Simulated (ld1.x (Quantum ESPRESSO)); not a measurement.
# Nitrogen: generating and testing an RRKJ potential

Aim: build the potential from the settings below, then test how well it stands in for the atom: other configurations, scattering, ghost states and the plane-wave cutoff that it needs.

Method: ld1.x (Quantum ESPRESSO) 7.5, PBEsol, scalar-relativistic.

## (1) Starting point

Typed settings, in words:

| Item | Value |
| --- | --- |
| element | nitrogen (N, Z = 7) |
| type | norm-conserving RRKJ (Kleinman–Bylander form) |
| frozen core | [He] |
| valence charge | 5 |
| reference configuration | 2s2 2p3 |
| partial waves | 2s (bound): rc 0.75 bohr; 3d channel at 0.1 Ry: rc 1.10 bohr; 2p (bound): rc 1.40 bohr |
| local potential | the p channel |
| core correction | Bessel-smoothed model core, default radius (core density twice the valence density) |

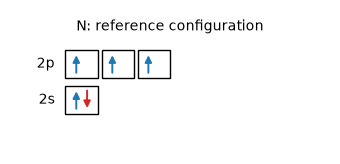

The outer shells as boxes. The arrows follow Hund's rule for the drawing; the calculation itself is spin-unpolarised.

## (2) The generation run

File N.in:

```
 &input
   title='N', zed=7., rel=1, dft='PBESOL', iswitch=3,
   config='[He] 2s2 2p3 3d-2',
   nld=3, rlderiv=1.55, eminld=-3.0, emaxld=5.0, deld=0.02
 /
 &inputp
   pseudotype=2, tm=.false., lloc=1,
   nlcc=.true., new_core_ps=.true.,
   file_pseudopw='N.UPF', file_wfcaegen='ae.wfc', file_wfcncgen='nc.wfc', file_beta='beta', file_chi='chi'
 /
3
2S  1  0   2.00   0.00  0.75  0.75  0.0
3D  3  2  -2.00   0.10  1.10  1.10  0.0
2P  2  1   3.00   0.00  1.40  1.40  0.0
 &test
   configts(1)='2s2 2p3'
 /
```

On the command line:

```sh
$ ld1.x < N.in > N.out
```

What the program wrote to N.out (without the banner and most projector matrices):

```text
     Program LD1 v.7.5
     --------------------------- All-electron run ----------------------------

     N
     scalar relativistic calculation

     atomic number is  7.00
     dft =PBESOL   lsd =0 sic =0 latt =0  beta=0.20 tr2=1.0E-14
     Exchange-correlation= PBESOL
                           (   1   4  10   8   0   0   0)
     mesh =1085 r(mesh) =  99.89202 a.u. xmin = -7.00 dx = 0.01250
     1 Ry =  13.60569312 eV, c = 137.03599908

     n l     nl                  e(Ry)          e(Ha)          e(eV)
     1 0     1S 1( 2.00)       -28.1565       -14.0782      -383.0885
     2 0     2S 1( 2.00)        -1.3565        -0.6782       -18.4557
     2 1     2P 1( 3.00)        -0.5171        -0.2586        -7.0361

     final scf error:  9.3E-15 reached in  32 iterations

     Etot =    -108.483644 Ry,     -54.241822 Ha,   -1475.995173 eV

     Ekin =     108.209120 Ry,      54.104560 Ha,    1472.260086 eV
     Encl =    -255.679607 Ry,    -127.839804 Ha,   -3478.698271 eV
     Eh   =      51.672015 Ry,      25.836008 Ha,     703.033584 eV
     Exc  =     -12.685173 Ry,      -6.342587 Ha,    -172.590572 eV

     normalization and overlap integrals

     s(1S/1S) =  1.000000  <r> =   0.2302  <r2> =    0.0717  r(max) =   0.1483
     s(2S/2S) =  1.000000  <r> =   1.3234  <r2> =    2.1269  r(max) =   1.0167
     s(2P/2P) =  1.000000  <r> =   1.4836  <r2> =    2.9125  r(max) =   0.9793

     ------------------------ End of All-electron run ------------------------

     --------------------- Generating NC pseudopotential ---------------------

      Generating local pot.: lloc=1, matching radius rcloc =   1.4000

      Computing core charge for nlcc:

       r > 0.41 : true rho core
      Core charge pseudized with two Bessel functions
      Integrated core pseudo-charge :   1.27

      Wfc   2S  rcut= 0.744  Estimated cut-off energy=      217.11 Ry
      This function has    0 nodes for 0 < r <    0.744

      Wfc   3D  rcut= 1.110  Estimated cut-off energy=      179.33 Ry
      This function has    0 nodes for 0 < r <    1.110

     ------------------- End of pseudopotential generation -------------------

     [... the all-electron block is printed once more ...]


     Computing logarithmic derivative in   1.54552
     Computing logarithmic derivative in   1.54552
     Computing the partial wave expansion
     R is outside the sphere for l=    0 j= 0.00
       no projector for channel:   1
     R is outside the sphere for l=    2 j= 0.00

     ---------------------- Testing the pseudopotential ----------------------

     N
     scalar relativistic calculation

     atomic number is  7.00   valence charge is  5.00
     dft =PBESOL   lsd =0 sic =0 latt =0  beta=0.20 tr2=1.0E-14
     mesh =1085 r(mesh) =  99.89202 xmin = -7.00 dx = 0.01250

     n l     nl             e AE (Ry)        e PS (Ry)    De AE-PS (Ry)
     1 0     2S   1( 2.00)       -1.35647       -1.35647        0.00001
     2 1     2P   1( 3.00)       -0.51714       -0.51715        0.00001

     eps = 5.4E-15  iter = 17

     Etot =    -108.483644 Ry,     -54.241822 Ha,   -1475.995173 eV
     Etotps =   -22.662069 Ry,     -11.331035 Ha,    -308.333163 eV

     Ekin =      12.530211 Ry,       6.265106 Ha,     170.482211 eV
     Encl =     -46.042042 Ry,     -23.021021 Ha,    -626.433900 eV
     Ehrt =      16.248169 Ry,       8.124084 Ha,     221.067600 eV
     Ecxc =      -7.984828 Ry,      -3.992414 Ha,    -108.639117 eV
     (Ecc =      -3.401372 Ry,      -1.700686 Ha,     -46.278019 eV)
     Epseu=       2.586421 Ry,       1.293210 Ha,      35.190044 eV

     ---------------------- End of pseudopotential test ----------------------
```

Run time: 0.68 s. Hardware: 1 thread of Neoverse-V2, shared host. This counts the later configuration tests of the new file too.

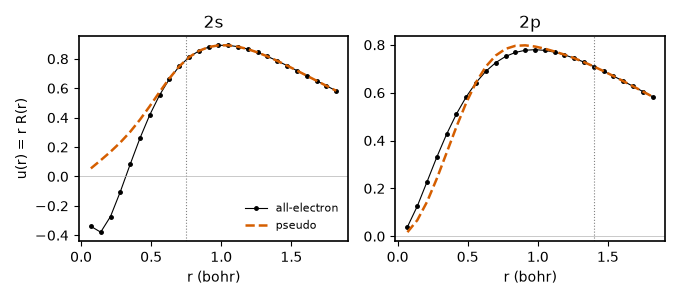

Bound waves of the atom and their pseudo partners (2s, 2p), with the matching radii dotted. The curves join 26 sampled radii.

## (3) Configuration tests

File N.test.in:

```
 &input
   title='N', zed=7., rel=1, dft='PBESOL', iswitch=2,
   config='[He] 2s2 2p3 3d-2'
 /
 &test
   file_pseudo='N.UPF', nconf=8,
   configts(1)='2s2 2p3',
   configts(2)='2s2 2p2',
   configts(3)='2s2 2p1',
   configts(4)='2s2 2p0',
   configts(5)='2s1 2p4',
   configts(6)='2s0 2p5',
   configts(7)='2s2 2p3.3',
   configts(8)='2s1 2p3'
 /
```

On the command line:

```sh
$ ld1.x < N.test.in > N.test.out
```

N.test.out, the pseudopotential blocks:

```text
     ---------------------- Testing the pseudopotential ----------------------

     N
     scalar relativistic calculation

     atomic number is  7.00   valence charge is  5.00
     dft =PBESOL   lsd =0 sic =0 latt =0  beta=0.20 tr2=1.0E-14
     mesh =1085 r(mesh) =  99.89202 xmin = -7.00 dx = 0.01250

     n l     nl             e AE (Ry)        e PS (Ry)    De AE-PS (Ry)
     1 0     2S   1( 2.00)       -1.35647       -1.35647        0.00001
     2 1     2P   1( 3.00)       -0.51714       -0.51715        0.00001

     eps = 5.6E-15  iter = 17

     Etot =    -108.483644 Ry,     -54.241822 Ha,   -1475.995173 eV
     Etotps =   -22.662069 Ry,     -11.331035 Ha,    -308.333163 eV

     Ekin =      12.530211 Ry,       6.265106 Ha,     170.482211 eV
     Encl =     -46.042042 Ry,     -23.021021 Ha,    -626.433900 eV
     Ehrt =      16.248169 Ry,       8.124084 Ha,     221.067600 eV
     Ecxc =      -7.984828 Ry,      -3.992414 Ha,    -108.639117 eV
     (Ecc =      -3.401372 Ry,      -1.700686 Ha,     -46.278019 eV)
     Epseu=       2.586421 Ry,       1.293210 Ha,      35.190044 eV

     ---------------------- End of pseudopotential test ----------------------

     ---------------------- Testing the pseudopotential ----------------------

     N
     [...]
     n l     nl             e AE (Ry)        e PS (Ry)    De AE-PS (Ry)
     1 0     2S   1( 2.00)       -2.37440       -2.37533        0.00093
     2 1     2P   1( 2.00)       -1.51394       -1.51306       -0.00088

     eps = 1.2E-16  iter =  9

     Etot =    -107.489880 Ry,     -53.744940 Ha,   -1462.474315 eV
     Etotps =   -21.668410 Ry,     -10.834205 Ha,    -294.813733 eV
     dEtot_ae =       0.993765 Ry
     dEtot_ps =       0.993660 Ry,   Delta E=       0.000105 Ry

     [...]
     ---------------------- End of pseudopotential test ----------------------

     ---------------------- Testing the pseudopotential ----------------------

     N
     [...]
     n l     nl             e AE (Ry)        e PS (Ry)    De AE-PS (Ry)
     1 0     2S   1( 2.00)       -3.59861       -3.59639       -0.00222
     2 1     2P   1( 1.00)       -2.74620       -2.73627       -0.00993  !

     eps = 6.4E-15  iter = 13

     Etot =    -105.377725 Ry,     -52.688863 Ha,   -1433.736992 eV
     Etotps =   -19.560472 Ry,      -9.780236 Ha,    -266.133784 eV
     dEtot_ae =       3.105919 Ry
     dEtot_ps =       3.101597 Ry,   Delta E=       0.004322 Ry

     [...]
     ---------------------- End of pseudopotential test ----------------------

     ---------------------- Testing the pseudopotential ----------------------

     N
     [...]
     n l     nl             e AE (Ry)        e PS (Ry)    De AE-PS (Ry)
     1 0     2S   1( 2.00)       -4.98722       -4.96929       -0.01793  !
     2 1     2P   1( 0.00)       -4.17580       -4.13568       -0.04012  !

     eps = 7.9E-15  iter =  9

     Etot =    -101.931767 Ry,     -50.965884 Ha,   -1386.852346 eV
     Etotps =   -16.136997 Ry,      -8.068498 Ha,    -219.555026 eV
     dEtot_ae =       6.551877 Ry
     dEtot_ps =       6.525073 Ry,   Delta E=       0.026804 Ry

     [...]
     ---------------------- End of pseudopotential test ----------------------

     ---------------------- Testing the pseudopotential ----------------------

     N
     [...]
     n l     nl             e AE (Ry)        e PS (Ry)    De AE-PS (Ry)
     1 0     2S   1( 1.00)       -1.38978       -1.38951       -0.00027
     2 1     2P   1( 4.00)       -0.54835       -0.54897        0.00062

     eps = 1.5E-15  iter = 19

     Etot =    -107.643238 Ry,     -53.821619 Ha,   -1464.560865 eV
     Etotps =   -21.822107 Ry,     -10.911053 Ha,    -296.904885 eV
     dEtot_ae =       0.840406 Ry
     dEtot_ps =       0.839963 Ry,   Delta E=       0.000443 Ry

     [...]
     ---------------------- End of pseudopotential test ----------------------

     ---------------------- Testing the pseudopotential ----------------------

     N
     [...]
     n l     nl             e AE (Ry)        e PS (Ry)    De AE-PS (Ry)
     1 0     2S   1( 0.00)       -1.42028       -1.41933       -0.00095
     2 1     2P   1( 5.00)       -0.57697       -0.57792        0.00095

     eps = 2.9E-15  iter = 19

     Etot =    -106.800849 Ry,     -53.400424 Ha,   -1453.099576 eV
     Etotps =   -20.981110 Ry,     -10.490555 Ha,    -285.462542 eV
     dEtot_ae =       1.682795 Ry
     dEtot_ps =       1.680960 Ry,   Delta E=       0.001836 Ry

     [...]
     ---------------------- End of pseudopotential test ----------------------

     ---------------------- Testing the pseudopotential ----------------------

     N
     [...]
     n l     nl             e AE (Ry)        e PS (Ry)    De AE-PS (Ry)
     1 0     2S   1( 2.00)       -1.10263       -1.10235       -0.00028
     2 1     2P   1( 3.30)       -0.27380       -0.27370       -0.00010

     eps = 5.3E-15  iter = 19

     Etot =    -108.601532 Ry,     -54.300766 Ha,   -1477.599118 eV
     Etotps =   -22.779949 Ry,     -11.389975 Ha,    -309.936998 eV
     dEtot_ae =      -0.117888 Ry
     dEtot_ps =      -0.117880 Ry,   Delta E=      -0.000008 Ry

     [...]
     ---------------------- End of pseudopotential test ----------------------

     ---------------------- Testing the pseudopotential ----------------------

     N
     [...]
     n l     nl             e AE (Ry)        e PS (Ry)    De AE-PS (Ry)
     1 0     2S   1( 1.00)       -2.38344       -2.38578        0.00234
     2 1     2P   1( 3.00)       -1.52190       -1.52387        0.00197

     eps = 9.4E-15  iter = 11

     Etot =    -106.628866 Ry,     -53.314433 Ha,   -1450.759623 eV
     Etotps =   -20.806311 Ry,     -10.403155 Ha,    -283.084277 eV
     dEtot_ae =       1.854779 Ry
     dEtot_ps =       1.855759 Ry,   Delta E=      -0.000980 Ry

     [...]
     ---------------------- End of pseudopotential test ----------------------
```

Energies count from the reference configuration 2s2 2p3; the error is all-electron less pseudo.

| valence configuration | charge | ΔE all-electron (eV) | error AE − PS (meV) |
| --- | --- | --- | --- |
| 2s2 2p2 | +1 | 13.521 | +1.4 |
| 2s2 2p1 | +2 | 42.258 | +59 |
| 2s2 2p0 | +3 | 89.143 | +365 |
| 2s1 2p4 | 0 | 11.434 | +6.0 |
| 2s0 2p5 | 0 | 22.896 | +25 |
| 2s2 2p3.3 | -0.3 | -1.604 | -0.1 |
| 2s1 2p3 | +1 | 25.236 | -13 |

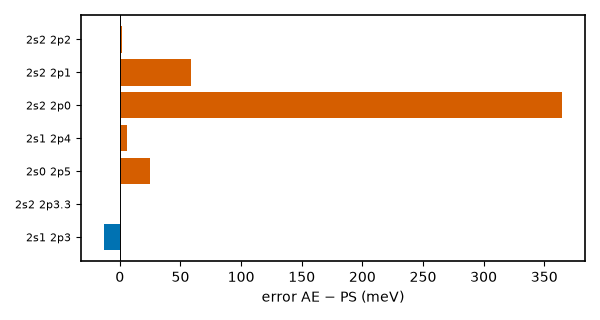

Error of the potential in each test configuration.

## (4) Scattering by logarithmic derivatives

Taken from the files of the generation run. The phase is arctan(r·u′/u) with u = r·R, unwrapped, with energies in Ry. A pole is an energy at which the radial function vanishes at the test radius. The pseudo phase is shifted by a multiple of π to meet the all-electron one at the reference energy. Levels narrower than the energy grid can be missing from the poles. The last column is the largest difference on the grid between −1 and +1 Ry.

| channel | radius (bohr) | reference (Ry) | poles AE | poles PS | window around the reference with phases within 0.05 rad (Ry) | largest difference near zero (rad) |
| --- | --- | --- | --- | --- | --- | --- |
| s | 1.55 | -1.36 | 0.95 | 0.97 | the whole range | 0.002 |
| p | 1.55 | -0.52 | 1.39 | 1.45 | below 4.4 | 0.006 |
| d | 1.55 | 0.10 | none | none | the whole range | 0.000 |

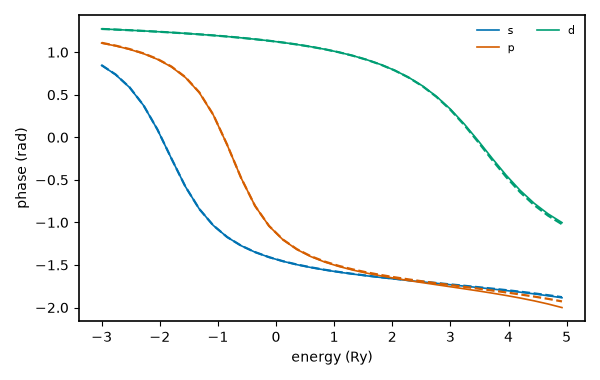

All-electron (solid) and pseudo (dashed) phases against energy.

## (5) Cutoff and ghost test in a Bessel basis

A separate test, outside the generator: the pseudo-atom's Hamiltonian at the reference potential is diagonalised in spherical Bessel functions j_l(qr) that vanish at 20 bohr, with q² up to the cutoff.

All-electron valence levels (Ry): 2s -1.3565, 2p -0.5171. The lowest levels of each channel (Ry) by cutoff; the last column sums, over occupied levels, occupation times the distance from the level at 400 Ry. A positive value at high cutoff is not a bound level.

```tsv
cutoff (Ry)	s #1	d #1	p #1	f #1	Σ f·Δε (mRy)
8	-1.2440	0.0771	-0.1065	0.1195	1457.0
15	-1.2538	0.0771	-0.2502	0.1195	1006.4
21	-1.2848	0.0771	-0.3376	0.1195	681.9
35	-1.3323	0.0771	-0.4763	0.1195	171.1
45	-1.3466	0.0771	-0.5060	0.1195	53.2
60	-1.3520	0.0771	-0.5159	0.1195	12.7
70	-1.3521	0.0771	-0.5169	0.1195	9.6
80	-1.3522	0.0771	-0.5169	0.1195	9.3
110	-1.3542	0.0771	-0.5171	0.1195	4.8
140	-1.3560	0.0771	-0.5171	0.1195	1.1
160	-1.3563	0.0771	-0.5171	0.1195	0.3
200	-1.3564	0.0771	-0.5171	0.1195	0.1
400	-1.3565	0.0771	-0.5171	0.1195	0.0
```

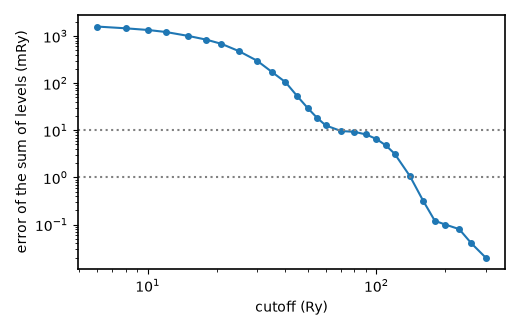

Occupation-weighted error of the valence levels against the cutoff; the dotted lines mark 10 and 1 mRy.

The sum stays within 10 mRy from 70 Ry and within 1 mRy from 160 Ry. The sum leaves out empty levels, which can need more. Ghost test: no level below the all-electron spectrum of its channel (s, d, p, f tested).

## (6) Outcome

| quantity | value |
| --- | --- |
| cutoffs for 10 and 1 mRy, occupied levels | 70 Ry and 160 Ry |
| bound ghosts | none found |
| largest test error (AE − PS) | +365 meV, for 2s2 2p0 |
| largest phase difference near zero energy, channels read | 0.006 rad |

**Reading.** The worst unpolarised test, 2s2 2p0, is off by 365 meV on 89.1 eV; by total energies transferability rates as poor. That test lies far up in energy; among those under 40 eV, nearer to bonding, the largest error is 25 meV. It counts as of middling hardness, with 70 Ry needed at the looser tolerance. The slowest occupied level is 2s: taken alone it needs 140 Ry to come within 1 mRy, against 70 Ry for 2p. No bound ghost shows below the valence levels. Near zero energy the phases of the channels with partial waves agree within 0.006 rad. All of this concerns the isolated atom, not yet a solid.
